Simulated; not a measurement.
# Electron bands of blue phosphorene bilayer in an electric field

Blue phosphorene bilayer; a = 3.250 Å in the plane. Calculated with the PBE functional (a plane-wave cutoff of 420 eV and 18 × 18 × 1 k-points). The field stands at right angles to the layer. Each panel has its zero at its own valence-band top.

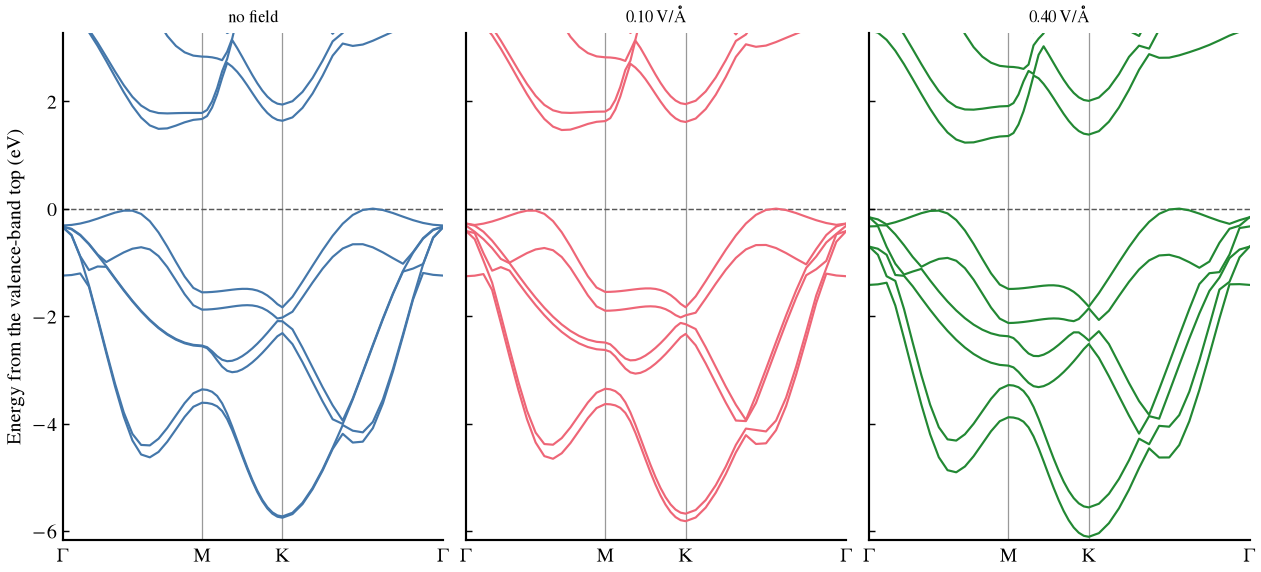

| field | gap on the path (eV) | smallest vertical gap (eV) | valence top | conduction bottom |
| --- | --- | --- | --- | --- |
| no field | 1.48 | 1.78 | between Γ and K (about 44 % of the way from Γ) | between M and Γ (about 31 % of the way from M) |
| 0.10 V/Å | 1.46 | 1.76 | between Γ and K (about 44 % of the way from Γ) | between M and Γ (about 31 % of the way from M) |
| 0.40 V/Å | 1.23 | 1.50 | between Γ and K (about 44 % of the way from Γ) | between M and Γ (about 31 % of the way from M) |

The gap on this path is largest with no field, 1.48 eV, and smallest with 0.40 V/Å, 1.23 eV. Gaps from PBE tend to fall short of measured ones, often by a third or more.

Wall times of the underlying runs (PBE-D3(BJ), P, 4 atoms, k-mesh 18×18×1, cutoff 420 eV), all on 2 threads of Intel Xeon at 2.50GHz (Skylake/Cascade Lake), shared host:

| run | runs | wall time |
| --- | --- | --- |
| SCF, bands and DOS | 1 | 24 s |
| SCF and bands | 2 | 26 s each |
